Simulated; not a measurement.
# C on the As site in GaAs: how the atoms around it move

C on the As site in GaAs, a crystal with space group F4̄3m: charge state +1, in a supercell of 54 atoms whose total spin moment was set to 2 μB. The atoms were relaxed with r²SCAN.

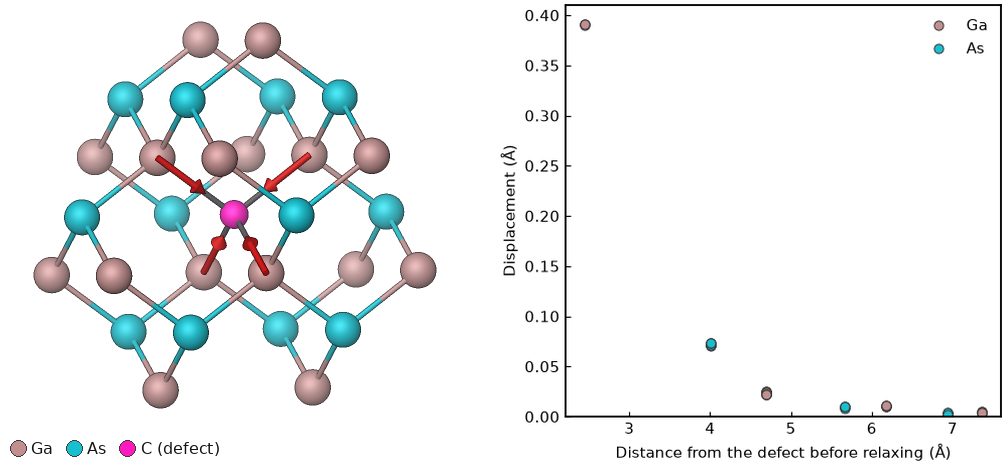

Left: the surroundings of the defect before relaxing, with arrows 4 times as long as the displacements. Right: how far each other atom moves.

The nearest neighbours of the C atom are four Ga. Their distance from it shrinks from 2.45 to 2.06 Å on average. The largest displacement of another atom is 0.39 Å; beyond 6.0 Å, half the shortest distance between a defect and its periodic image, no atom moves by more than 0.02 Å.

Cost of the run (relaxation of atoms, r2SCAN, spin-polarised, Ga27As26C, 54 atoms, charge +1, k-mesh 2×2×2, cutoff 500 eV): 34 s of wall time on 1 × NVIDIA H100 80GB HBM3 with 6 threads of AMD EPYC 7R13 (Zen 3), shared host.
